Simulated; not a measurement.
```sh
dft run in.yaml --threads 2 --pin off --events-out ev --progress --plain --max-ram 4352MiB
```

```yaml
crystal:
  periodic: [false, false, false]
  atoms:
    - {symbol: O, position_ang: [0.418631, -0.830529, 0.339875]}
    - {symbol: S, position_ang: [-0.456567, 0.441220, -0.013247]}
    - {symbol: H, position_ang: [-0.006641, -1.351087, 1.044169]}
    - {symbol: H, position_ang: [-0.466066, 0.344331, -1.368929]}
    - {symbol: H, position_ang: [0.510642, 1.396064, -0.001868]}
basis:
  gaussian: {orbitals: def2-TZVPP}
total_charge: 1
correlation: {method: ccsd_t}
```

Work out the structure from the coordinates.

The species is H3OS(+). This geometry has Cs symmetry. Coordination: 1 O bent; 1 S trigonal pyramidal.

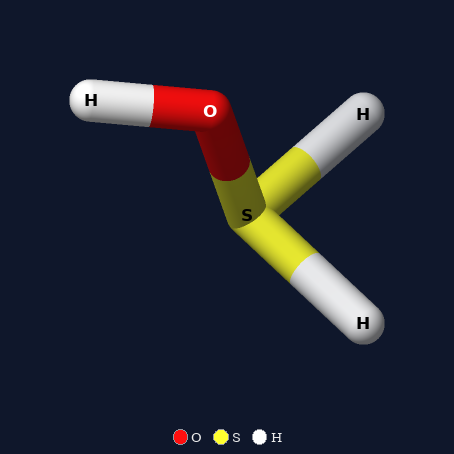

Cost: a run of the CCSD(T)/def2-TZVPP calculation behind this (5 atoms in its input) took 8.5 s of wall time on 2 threads of AMD EPYC. The host was shared, so the time is rough. The program was a development build.
